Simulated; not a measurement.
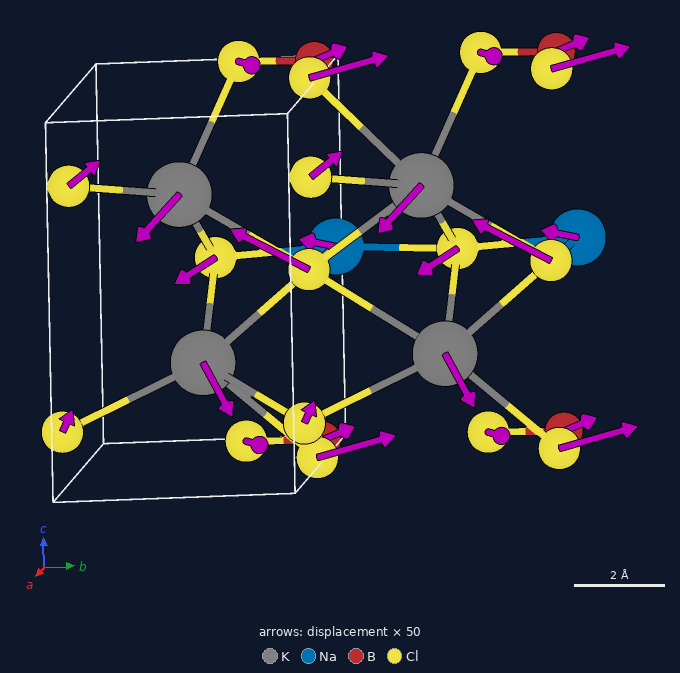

A relaxation of crystalline K₂NaBCl₆ (a generated structure, set up in P1). The starting structure is drawn; purple arrows show the displacements, 50 times their true length.

A ball-and-stick model of the cell of the calculation, repeated 1 × 2 × 1 with one cell outlined, seen slightly off an axis.

All numbers below come from an electronic-structure code, DFT PBE, scalar-relativistic, plane waves, PAW.

Input
```yaml
crystal:
  lattice:
    - [5.5945072, 0.0, 0.0]
    - [0.0888661, 5.5945047, 0.0]
    - [0.8459569, 0.8231893, 8.9570094]
  atoms:
    - { symbol: K, position: [0.573062, 0.539765, 0.288801] }
    - { symbol: K, position: [0.458644, 0.431388, 0.716823] }
    - { symbol: Na, position: [0.024691, 0.979949, 0.499728] }
    - { symbol: B, position: [0.077621, 0.918444, 0.999164] }
    - { symbol: Cl, position: [0.403639, 0.96745, 0.002855] }
    - { symbol: Cl, position: [0.520264, 0.973287, 0.515638] }
    - { symbol: Cl, position: [0.020413, 0.593972, 0.995569] }
    - { symbol: Cl, position: [0.033881, 0.484747, 0.483694] }
    - { symbol: Cl, position: [0.913308, 0.025842, 0.171019] }
    - { symbol: Cl, position: [0.974478, 0.085157, 0.826709] }
basis:
  ecutwfc: 420
kpoints:
  mp_grid: { grid: [4, 4, 4] }
hamiltonian:
  xc: pbe
scf:
  occupations: { method: fixed }
output:
  forces: true
  stress: true
  eigenvalues: true
relax:
  adjacent_minimum: "off"
  f_tol: 0.001
  max_steps: 60
  cell: { stress_tol: 0.01 }
```

Run as
```bash
dft run input.yaml --threads 4 --pin off --max-ram 8192MiB --backend cpu --events-out ev --progress --plain --runs-dir out
```

> Describe the change and its energy.

Cl6 moves most relative to the cell: 0.042 Å roughly along [−1 −3 1]. By element the largest moves are Cl 0.042 Å, K 0.033 Å, Na 0.020 Å, B 0.020 Å. The drawn cell changes as follows: a = b 5.595 → 5.597 Å (0.0 %), c 9.034 → 9.038 Å (0.0 %), γ 89.1° → 88.9°; the volume changes by +0.1 %. Some distances before and after: K1–Cl6 3.612 → 3.676 Å, K2–Cl6 3.393 → 3.359 Å, Na3–Cl10 3.052 → 3.071 Å, K2–Cl5 3.485 → 3.466 Å. The space group (tolerance 0.01 Å) goes from P1 (No. 1) to C2 (No. 5). Over 14 accepted moves (15 points after the start) the energy falls by 0.3 meV per cell of the calculation. The largest force component goes from 0.0069 to 0.00057 eV/Å. Pressure: 0.01 GPa at the start and 0.00 GPa at the end. At 1 point the geometry stayed and the basis and grid were re-selected for the new cell (energy shift of less than 0.05 meV per cell of the calculation at most each time). The run took 2.3 min on 4 threads of Arm Neoverse V2 (shared host), peak memory 0.8 GiB.
